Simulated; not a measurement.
# Amorphous C: valence band and core levels, part 7 of 7

Wanted: XPS lines and valence band of amorphous C, from a random start taken through short hot and cool dynamics.

DFT, PBE, plane-wave PAW, scalar-relativistic; PAW set soft_1.

So far. Step 7 (Valence states): The largest force component on a free atom is 0.042 eV/Å, a little over the usual target of 0.03 eV/Å.

## Step 8: Z+1 stand-in on atom 1

System of this step: C29N. The cell holds 30 atoms: 1 N and 29 C. Cell: a = 6.128 Å, b = 6.128 Å, c = 6.128 Å, α = 90.0°, β = 90.0°, γ = 90.0°.

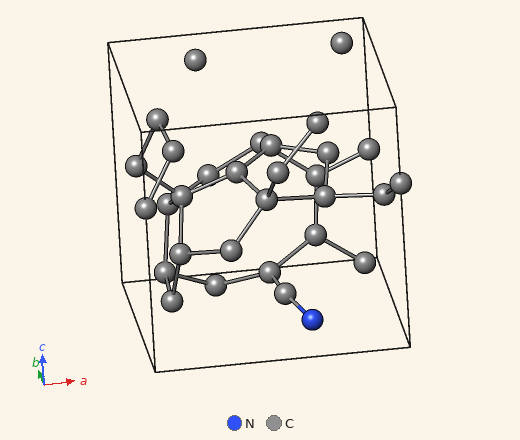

The cell of this step (nitrogen blue, carbon grey). Bonds to atoms that aren't drawn are left out. Some periodic images of atoms are drawn too.

An atom with a screened core hole acts much like the next element, so total energies with that element on different sites give core-level shifts.

Input file input.yaml:

```yaml
crystal:
  lattice:
    - [6.1281413518, 0.0, 0.0]
    - [0.0, 6.1281413518, 0.0]
    - [0.0, 0.0, 6.1281413518]
  atoms:
    - { symbol: "N", position: [0.6540054161, 1.2657908032, 0.0515991651] }
    - { symbol: C, position: [1.3403759679, 0.7744136638, 0.0382566302] }
    - { symbol: C, position: [0.338158499, 1.1270701941, 0.4243600716] }
    - { symbol: C, position: [0.7002189858, 1.0871945882, -0.0661445477] }
    - { symbol: C, position: [0.9273514006, 0.7810840997, 0.068105205] }
    - { symbol: C, position: [0.4140864561, 0.4635631234, 0.6179152463] }
    - { symbol: C, position: [0.5582997493, 0.8451079807, 0.5818324607] }
    - { symbol: C, position: [0.5706108532, 0.6132754474, 0.6567044875] }
    - { symbol: C, position: [0.7339292932, 0.2975464511, 0.5452379299] }
    - { symbol: C, position: [1.0026156454, 1.0127220298, 0.6783767278] }
    - { symbol: C, position: [0.3325316185, 0.9564101911, -0.0906410344] }
    - { symbol: C, position: [0.3507176245, 0.9035220636, 0.4464494163] }
    - { symbol: C, position: [0.7771880592, 0.4871667781, 0.6514528216] }
    - { symbol: C, position: [0.7655062973, 0.8279492068, 0.4303433682] }
    - { symbol: C, position: [1.1580097839, 1.3001970829, 0.3642648577] }
    - { symbol: C, position: [0.4994358408, 0.2321985332, 0.5804662603] }
    - { symbol: C, position: [1.1023618228, 1.3251359775, -0.0788296173] }
    - { symbol: C, position: [1.0196231866, 0.4260063723, 0.6982086212] }
    - { symbol: C, position: [0.5418930279, 0.6677942325, 0.1107671163] }
    - { symbol: C, position: [1.1347648645, 0.6779938362, 0.1488839731] }
    - { symbol: C, position: [1.1297641074, 1.0806229286, -0.122352557] }
    - { symbol: C, position: [0.5282248828, 1.0312952831, -0.2347913352] }
    - { symbol: C, position: [0.9082653834, 0.9654053357, -0.0833956864] }
    - { symbol: C, position: [0.9573873643, 1.2209874282, 0.5585720093] }
    - { symbol: C, position: [0.7408979598, 0.770675531, 0.2071582465] }
    - { symbol: C, position: [0.9763504138, 0.8428554122, -0.4874837365] }
    - { symbol: C, position: [0.5739556817, 0.449946662, 0.1001581185] }
    - { symbol: C, position: [1.1683624369, 0.735163789, 0.4086973927] }
    - { symbol: C, position: [1.1266859623, 0.4152972441, 0.1281281559] }
    - { symbol: C, position: [1.1983422174, 0.5023022827, 0.5250434013] }
kpoints:
  mp_grid: { grid: [2, 2, 2] }
scf:
  occupations: { method: fermi_dirac, width: 0.03 }
  n_extra_bands: 25
hamiltonian:
  xc: pbe
  pseudopotentials: { kind: paw, paw: { folder: soft_1 } }
output:
  forces: true
  stress: true
```

Run with:

```bash
$ dft run input.yaml --threads 8 --pin off --max-ram 23552MiB --backend cpu --events-out ev --progress --plain --runs-dir out
```

Numbers of over 12 decimals in the logs are rounded to 6 here.

The log of the run:

```text
[...]
Crystal: 30 atoms, lattice volume = 230.137 Å³
Basis set: ecut = 420 eV, 4457 PW (Γ), exchange–correlation on 90×90×90 points (8 copies of the dense FFT grid, shifted against one another)
Bands: 86, of which v1, the nominal top of the filled ones, is band 61 counted from 1 (60 counted from 0)
Symmetry: 1 space group operations
[...]
k-points: 8
[...]
SCF iter   1: F=—  HF=-7649.565201 eV  |F-HF|=—  |Δ(HF+E_count)|=         —  Δρ=1.25e-1  dr2=3.68e1  ethr=3.10e-3  ⟨swp⟩=6.4  Hψ=2843  notcnv=0  defer=93
[...]
SCF iter   9: F=-7636.582964 eV  HF=-7636.582964 eV  |F-HF|=1.10e-8  |Δ(HF+E_count)|=   3.24e-7  Δρ=2.74e-6  dr2=2.24e-8  ethr=8.26e-11  ⟨swp⟩=4.6  Hψ=2193  notcnv=0
SCF 1 converged in 9 iterations: F = -7636.582964 eV  dr2 = 2.24e-8
[...]
SCF converged after 9 iterations
Free energy (F): -7636.582964 eV
[...]
Internal energy: -7636.577449 eV  (E = F + TS)
E sigma→0 (E₀):  -7636.580207 eV
Entropy (-TS):   -0.005515 eV (-0.184 meV/atom)
Fermi energy:    9.254781 eV
[...]
--- Forces (eV/Å), atoms counted from 1 ---
  atom   1  N     -0.78995179     2.79315644     0.51194733
  atom   2  C     -0.18058662    -0.44872075     0.34841277
  atom   3  C     -0.05574267    -0.05954938     0.05554899
  atom   4  C     -1.00389545     0.55099777    -0.10022280
  atom   5  C      0.11054096    -0.37260241     0.10827677
  atom   6  C     -0.04154768    -0.15366277     0.04331354
  atom   7  C      0.15056628     0.03164855     0.00786269
  atom   8  C      0.00847879     0.04000285     0.07720174
  atom   9  C      0.11080934     0.00847043     0.24342939
  atom  10  C     -0.20113612     0.24870701     0.09543771
  atom  11  C      0.13013398     0.04474899     0.06528302
  atom  12  C     -0.02517350     0.03243085     0.08775833
  atom  13  C      0.02193687     0.00130704    -0.08807108
  atom  14  C      0.31178350     0.07650258     0.41024273
  atom  15  C     -0.07437571    -0.00310879     0.09098364
  atom  16  C     -0.12370914     0.13688121    -0.05189548
  atom  17  C      0.09031788    -0.06917184    -0.12416101
  atom  18  C      0.02001017    -0.01301720    -0.09673604
  atom  19  C      0.07749174     0.69377026    -0.28381763
  atom  20  C      0.06394902     0.06568301    -0.16975548
  atom  21  C     -0.06636516     0.07036257     0.11497372
  atom  22  C      0.28396698     0.30348023     0.07153135
  atom  23  C      0.12126444     0.25775394     0.33908924
  atom  24  C      0.19461869    -0.02614194     0.02237843
  atom  25  C     -0.14671702    -0.16688350    -0.28203168
  atom  26  C     -0.35155237    -0.25365476    -0.21966233
  atom  27  C      1.28927886    -4.04206049    -1.37979691
  atom  28  C     -0.05906327     0.17167207    -0.01417491
  atom  29  C      0.18860956     0.12461597     0.08898946
  atom  30  C     -0.05392386    -0.04361754     0.02765185
  max |Σ_I F_I| component: 1.67e-5 eV/Å
--- Stress (GPa, compression-positive) ---
        6.387187       2.576907       0.168244
        2.576910     -11.343748       3.784743
        0.168243       3.784743      -8.520455
  P = ⅓ Tr σ = -4.4923 GPa (-44.923 kbar)
```

Run time: 1.3 s. Hardware: 8 threads of Arm Neoverse V2, shared host; peak memory 1 GiB; 9 s of CPU time.

This run has no spin polarisation although its electron count is odd.

Numbers from this step:

* free energy: -7636.5830 eV
* energy at zero smearing: -7636.5802 eV
* smearing term TS: 0.005515 eV
* Fermi energy: 9.255 eV
* pressure: -4.492 GPa

Forces of up to 4.46 eV/Å remain, so this geometry is not at rest at this level.

## Step 9: Z+1 stand-in on atom 2

System of this step: C29N. The cell holds 30 atoms: 29 C and 1 N. Cell: a = 6.128 Å, b = 6.128 Å, c = 6.128 Å, α = 90.0°, β = 90.0°, γ = 90.0°.

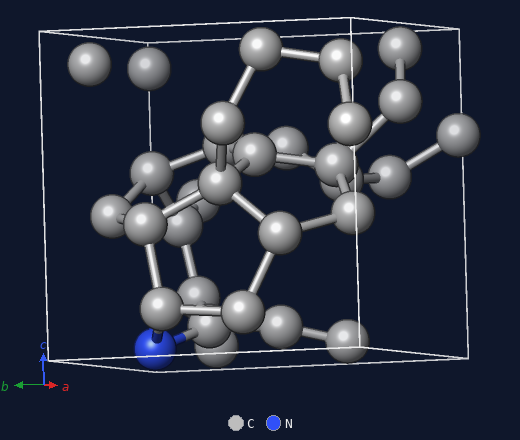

The cell of this step (carbon light grey, nitrogen blue). Bonds to atoms that aren't drawn are left out. Some periodic images of atoms are drawn too.

The same swap on atom 2.

input.yaml, as its differences from that of step 8:

```diff
@@ -6,4 +6,4 @@
   atoms:
-    - { symbol: "N", position: [0.6540054161, 1.2657908032, 0.0515991651] }
-    - { symbol: C, position: [1.3403759679, 0.7744136638, 0.0382566302] }
+    - { symbol: C, position: [0.6540054161, 1.2657908032, 0.0515991651] }
+    - { symbol: "N", position: [1.3403759679, 0.7744136638, 0.0382566302] }
     - { symbol: C, position: [0.338158499, 1.1270701941, 0.4243600716] }
```

The log of the run:

```text
[...]
Crystal: 30 atoms, lattice volume = 230.137 Å³
Basis set: ecut = 420 eV, 4457 PW (Γ), exchange–correlation on 90×90×90 points (8 copies of the dense FFT grid, shifted against one another)
Bands: 86, of which v1, the nominal top of the filled ones, is band 61 counted from 1 (60 counted from 0)
Symmetry: 1 space group operations
[...]
k-points: 8
[...]
atom  27  C     -0.21906588    -0.44377101    -0.40072667
  atom  28  C      0.08272399     0.22842029    -0.03350310
  atom  29  C      0.26014645     0.11383792    -0.05684155
  atom  30  C     -0.08361746    -0.09439112     0.01265081
  max |Σ_I F_I| component: 8.58e-5 eV/Å
--- Stress (GPa, compression-positive) ---
        3.427199       1.782602      -0.254005
        1.782602      -8.021145       6.767134
       -0.254007       6.767135      -8.561781
  P = ⅓ Tr σ = -4.3852 GPa (-43.852 kbar)
[key lines of the parts left out:]
SCF converged after 11 iterations
Free energy (F): -7635.653685 eV
Fermi energy:    9.294276 eV
```

Run time: 1.4 s. Hardware: 8 threads; peak memory 1 GiB.

Numbers from this step:

- free energy: -7635.6537 eV
- energy at zero smearing: -7635.6517 eV
- smearing term TS: 0.003906 eV
- Fermi energy: 9.294 eV
- pressure: -4.385 GPa

The run ends at a pressure of -4.39 GPa, with forces up to 1.3 eV/Å.

## Step 10: Z+1 stand-in on atom 3

System of this step: C29N. The cell holds 30 atoms: 29 C and 1 N. Cell: a = 6.128 Å, b = 6.128 Å, c = 6.128 Å, α = 90.0°, β = 90.0°, γ = 90.0°.

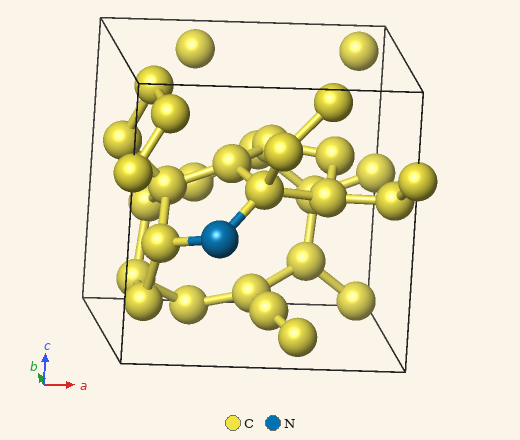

The cell of this step (carbon yellow, nitrogen blue). Bonds to atoms that aren't drawn are left out. Some periodic images of atoms are drawn too.

The same swap on atom 3.

input.yaml, as its differences from that of step 9:

```diff
@@ -7,4 +7,4 @@
     - { symbol: C, position: [0.6540054161, 1.2657908032, 0.0515991651] }
-    - { symbol: "N", position: [1.3403759679, 0.7744136638, 0.0382566302] }
-    - { symbol: C, position: [0.338158499, 1.1270701941, 0.4243600716] }
+    - { symbol: C, position: [1.3403759679, 0.7744136638, 0.0382566302] }
+    - { symbol: "N", position: [0.338158499, 1.1270701941, 0.4243600716] }
     - { symbol: C, position: [0.7002189858, 1.0871945882, -0.0661445477] }
```

The log of the run:

```text
[...]
Crystal: 30 atoms, lattice volume = 230.137 Å³
Basis set: ecut = 420 eV, 4457 PW (Γ), exchange–correlation on 90×90×90 points (8 copies of the dense FFT grid, shifted against one another)
Bands: 86, of which v1, the nominal top of the filled ones, is band 61 counted from 1 (60 counted from 0)
Symmetry: 1 space group operations
[...]
k-points: 8
[...]
atom  27  C      0.00362709    -0.33056599    -0.06431208
  atom  28  C     -0.27171824     0.39549187     0.19479931
  atom  29  C      0.34695280    -0.00648335    -0.06461624
  atom  30  C      0.17294764    -0.10527383     0.13454258
  max |Σ_I F_I| component: 7.68e-5 eV/Å
--- Stress (GPa, compression-positive) ---
        5.761125       0.284297      -0.931025
        0.284298      -9.192717       4.574243
       -0.931028       4.574245      -8.742157
  P = ⅓ Tr σ = -4.0579 GPa (-40.579 kbar)
[key lines of the parts left out:]
SCF converged after 11 iterations
Free energy (F): -7635.638376 eV
Fermi energy:    9.356981 eV
```

Run time: 1.4 s. Hardware: 8 threads; peak memory 1 GiB; 9.8 s of CPU time.

Numbers from this step:

* free energy: -7635.6384 eV
* energy at zero smearing: -7635.6288 eV
* smearing term TS: 0.01906 eV
* Fermi energy: 9.357 eV
* pressure: -4.058 GPa

The run ends at a pressure of -4.06 GPa, with forces up to 0.98 eV/Å.

## Step 11: Z+1 stand-in on atom 4

System of this step: C29N. The cell holds 30 atoms: 29 C and 1 N. Cell: a = 6.128 Å, b = 6.128 Å, c = 6.128 Å, α = 90.0°, β = 90.0°, γ = 90.0°.

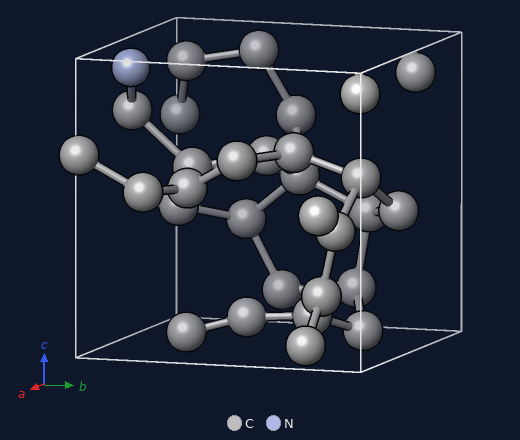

The cell of this step (carbon light grey, nitrogen light blue). Bonds to atoms that aren't drawn are left out. Some periodic images of atoms are drawn too.

The same swap on atom 4.

input.yaml, as its differences from that of step 10:

```diff
@@ -8,4 +8,4 @@
     - { symbol: C, position: [1.3403759679, 0.7744136638, 0.0382566302] }
-    - { symbol: "N", position: [0.338158499, 1.1270701941, 0.4243600716] }
-    - { symbol: C, position: [0.7002189858, 1.0871945882, -0.0661445477] }
+    - { symbol: C, position: [0.338158499, 1.1270701941, 0.4243600716] }
+    - { symbol: "N", position: [0.7002189858, 1.0871945882, -0.0661445477] }
     - { symbol: C, position: [0.9273514006, 0.7810840997, 0.068105205] }
```

The log of the run:

```text
[...]
Crystal: 30 atoms, lattice volume = 230.137 Å³
Basis set: ecut = 420 eV, 4457 PW (Γ), exchange–correlation on 90×90×90 points (8 copies of the dense FFT grid, shifted against one another)
Bands: 86, of which v1, the nominal top of the filled ones, is band 61 counted from 1 (60 counted from 0)
Symmetry: 1 space group operations
[...]
k-points: 8
[...]
atom  27  C      0.62222712    -2.59793337    -0.64192648
  atom  28  C     -0.08475605     0.14245509     0.09455117
  atom  29  C     -0.03827235    -0.02716320    -0.08570990
  atom  30  C     -0.01932931    -0.05273848     0.01751997
  max |Σ_I F_I| component: 4.15e-5 eV/Å
--- Stress (GPa, compression-positive) ---
        4.489340       1.834744      -0.325246
        1.834745      -7.876519       3.714808
       -0.325248       3.714809      -9.437807
  P = ⅓ Tr σ = -4.2750 GPa (-42.750 kbar)
[key lines of the parts left out:]
SCF converged after 9 iterations
Free energy (F): -7635.801555 eV
Fermi energy:    9.191947 eV
```

Wall time 1.3 s (8 threads); peak memory 1 GiB; 8.8 s of CPU time.

Numbers from this step:

- free energy: -7635.8016 eV
- energy at zero smearing: -7635.7885 eV
- smearing term TS: 0.02606 eV
- Fermi energy: 9.192 eV
- pressure: -4.275 GPa

The run ends at a pressure of -4.27 GPa, with forces up to 2.7 eV/Å.

## Step 12: Z+1 stand-in on atom 5

System of this step: C29N. The cell holds 30 atoms: 29 C and 1 N. Its edges and angles: a = 6.128 Å, b = 6.128 Å, c = 6.128 Å, α = 90.0°, β = 90.0°, γ = 90.0°.

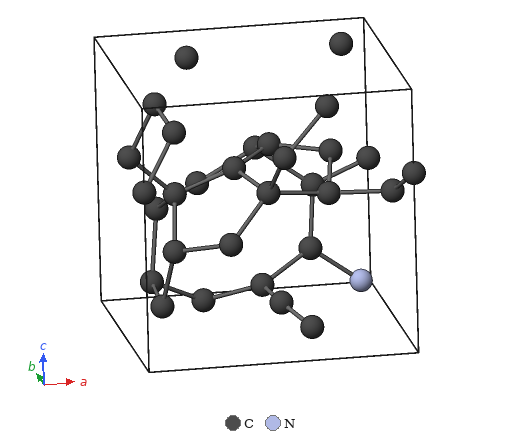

The cell of this step (carbon dark grey, nitrogen light blue). Bonds to atoms that aren't drawn are left out. Some periodic images of atoms are drawn too.

The same swap on atom 5.

input.yaml, as its differences from that of step 11:

```diff
@@ -9,4 +9,4 @@
     - { symbol: C, position: [0.338158499, 1.1270701941, 0.4243600716] }
-    - { symbol: "N", position: [0.7002189858, 1.0871945882, -0.0661445477] }
-    - { symbol: C, position: [0.9273514006, 0.7810840997, 0.068105205] }
+    - { symbol: C, position: [0.7002189858, 1.0871945882, -0.0661445477] }
+    - { symbol: "N", position: [0.9273514006, 0.7810840997, 0.068105205] }
     - { symbol: C, position: [0.4140864561, 0.4635631234, 0.6179152463] }
```

The log of the run:

```text
[...]
Crystal: 30 atoms, lattice volume = 230.137 Å³
Basis set: ecut = 420 eV, 4457 PW (Γ), exchange–correlation on 90×90×90 points (8 copies of the dense FFT grid, shifted against one another)
Bands: 86, of which v1, the nominal top of the filled ones, is band 61 counted from 1 (60 counted from 0)
Symmetry: 1 space group operations
[...]
k-points: 8
[...]
atom  27  C      0.06585505    -0.01886469    -0.20493530
  atom  28  C     -0.03028581     0.01450405    -0.14277168
  atom  29  C     -0.12550297    -0.03221592    -0.06874051
  atom  30  C      0.11790539    -0.06039073     0.02747024
  max |Σ_I F_I| component: 6.02e-5 eV/Å
--- Stress (GPa, compression-positive) ---
        5.031704       0.779140       0.057188
        0.779140      -6.632206       5.993562
        0.057184       5.993564     -10.661114
  P = ⅓ Tr σ = -4.0872 GPa (-40.872 kbar)
[key lines of the parts left out:]
SCF converged after 11 iterations
Free energy (F): -7636.416228 eV
Fermi energy:    9.070757 eV
```

Wall time 1.4 s (8 threads); peak memory 1 GiB.

This step gave:

| Property | Result |
| --- | --- |
| free energy | -7636.4162 eV |
| energy at zero smearing | -7636.4075 eV |
| smearing term TS | 0.01753 eV |
| Fermi energy | 9.071 eV |
| pressure | -4.087 GPa |

The run ends at a pressure of -4.09 GPa, with forces up to 1.6 eV/Å.

## Step 13: Z+1 stand-in on atom 6

System of this step: C29N. The cell holds 30 atoms: 29 C and 1 N. Cell: a = 6.128 Å, b = 6.128 Å, c = 6.128 Å, α = 90.0°, β = 90.0°, γ = 90.0°.

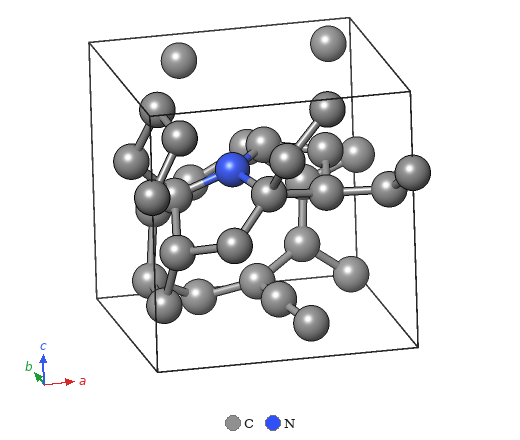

The cell of this step (carbon grey, nitrogen blue). Bonds to atoms that aren't drawn are left out. Some periodic images of atoms are drawn too.

The same swap on atom 6.

input.yaml, as its differences from that of step 12:

```diff
@@ -10,4 +10,4 @@
     - { symbol: C, position: [0.7002189858, 1.0871945882, -0.0661445477] }
-    - { symbol: "N", position: [0.9273514006, 0.7810840997, 0.068105205] }
-    - { symbol: C, position: [0.4140864561, 0.4635631234, 0.6179152463] }
+    - { symbol: C, position: [0.9273514006, 0.7810840997, 0.068105205] }
+    - { symbol: "N", position: [0.4140864561, 0.4635631234, 0.6179152463] }
     - { symbol: C, position: [0.5582997493, 0.8451079807, 0.5818324607] }
```

The log of the run:

```text
[...]
Crystal: 30 atoms, lattice volume = 230.137 Å³
Basis set: ecut = 420 eV, 4457 PW (Γ), exchange–correlation on 90×90×90 points (8 copies of the dense FFT grid, shifted against one another)
Bands: 86, of which v1, the nominal top of the filled ones, is band 61 counted from 1 (60 counted from 0)
Symmetry: 1 space group operations
[...]
k-points: 8
[...]
atom  27  C      0.01846221    -0.54876692    -0.07116874
  atom  28  C      0.09495247    -0.02874792     0.02682240
  atom  29  C      0.06901088     0.20826409    -0.03228035
  atom  30  C      0.61111143    -0.14112209     0.26350201
  max |Σ_I F_I| component: 6.69e-5 eV/Å
--- Stress (GPa, compression-positive) ---
        4.280755       1.779218      -0.272437
        1.779219      -8.827600       4.282286
       -0.272441       4.282288      -8.634467
  P = ⅓ Tr σ = -4.3938 GPa (-43.938 kbar)
[key lines of the parts left out:]
SCF converged after 11 iterations
Free energy (F): -7636.226707 eV
Fermi energy:    9.356684 eV
```

The job ended after 1.4 s (8 threads; peak memory 1 GiB; 9.9 s of CPU time).

This step gave:

```yaml
free_energy: -7636.2267 eV
energy_at_zero_smearing: -7636.2205 eV
smearing_term_ts: 0.01232 eV
fermi_energy: 9.357 eV
pressure: -4.394 GPa
```

The run ends at a pressure of -4.39 GPa, with forces up to 1.1 eV/Å.

## Step 14: Shifts from the Z+1 runs

An atom with a screened core hole acts like the next element, so the difference of two such total energies is the shift between the two sites; positive is more bound. Shifts count from the last listed atom of each element.

```
atom  region  replaced by  shell meant  free energy (eV)  shift (eV)
  C1       -            N           1s         -7636.583       -0.36
  C2       -            N           1s         -7635.654       +0.57
  C3       -            N           1s         -7635.638       +0.59
  C4       -            N           1s         -7635.802       +0.43
  C5       -            N           1s         -7636.416       -0.19
  C6       -            N           1s         -7636.227       +0.00
```

The stand-in's nearest image is 6.1 Å away. The method gives no absolute levels and the same shift for every shell of an atom.

## Step 15: Summary of results

| Quantity | Value |
| --- | --- |
| strongest listed peak within 13 eV of the zero, at 1486.7 eV | 11.4 eV binding, mostly C 2s |
| strongest listed peak within 13 eV of the zero, at 21.2 eV | 5.5 eV binding, mostly C 2p |
| spread of the C level over the listed sites | 0.94 eV |

In words: Over the listed sites the core levels spread as follows: C 0.94 eV. Among the sites run, the most bound C 1s level is that of C3, bonded to 3 C; the least bound, 0.94 eV shallower, that of C1, bonded to 2 C. With the next element in place the extra electron enters the lowest empty band of the cell, and its attraction to the stand-in enters the order. At 21.2 eV the valence spectrum has its highest listed peaks within 10.8 eV at 2.2 eV (C 2p), 3.2 eV (C 2p), 4.5 eV (C 2p), 5.5 eV (C 2p) and 7.4 eV (C 2p). At 1486.7 eV the valence spectrum has its highest listed peaks within 21.9 eV at 9.5 eV (C 2s), 11.4 eV (C 2s), 13.5 eV (C 2s), 15.5 eV (C 2s) and 16.7 eV (C 2s). The shell named is the one with most of the intensity, cross sections included, not always the one with most states there. The spectra rest on a 2×2×2 mesh, so closely spaced maxima can be ripples of the mesh. The dynamics last under a picosecond in a cell of a few dozen atoms, so the model holds more coordination defects than a real glass, and only a few sites got holes. The model has no clear gap, though such a glass is an insulator or semiconductor: dangling, strained and miscoordinated bonds left by the fast quench fill it, and the semilocal gap is too small to begin with.

[Logs are printed without paths, hosts, clocks, repeated set-up lines and the standing remarks that a program may print on its own settings, such as how far it seeks lower states.]

[Hosts, paths, dates, database ids (printed as entryN), source tags and the programs' standing remarks are cut or masked in the printed files.]

[Maps of the electrostatic potential energy from the program leave out the sawtooth potential of an applied field or a dipole correction, so their vacuum need not be flat; work functions include it.]
